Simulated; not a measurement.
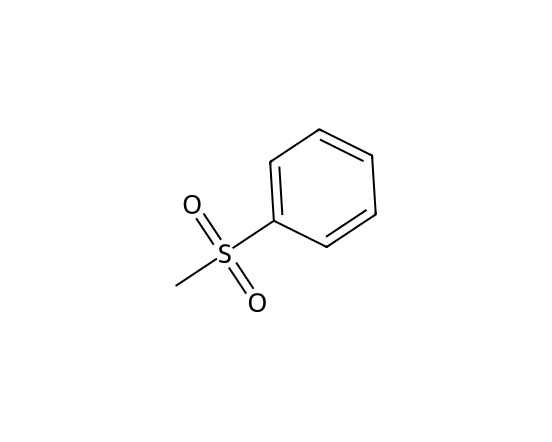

Figure made from data computed with an electronic-structure code.

2D structure.

> Transcribe the drawing into SMILES.

CS(=O)(=O)c1ccccc1

> Give the formula, hydrogens included.

C7H8O2S.

> An optimisation with PBE0-D4/def2-TZVP gave a structure of which point group?

Cs. Other conformers may differ.

A run of the PBE0-D4/def2-TZVP relaxation behind this (18 atoms in its input) took 11 s on one NVIDIA H100 GPU, with 4 threads of AMD EPYC 7R13. The host and GPU were shared, so the time is rough. The program was a development build.
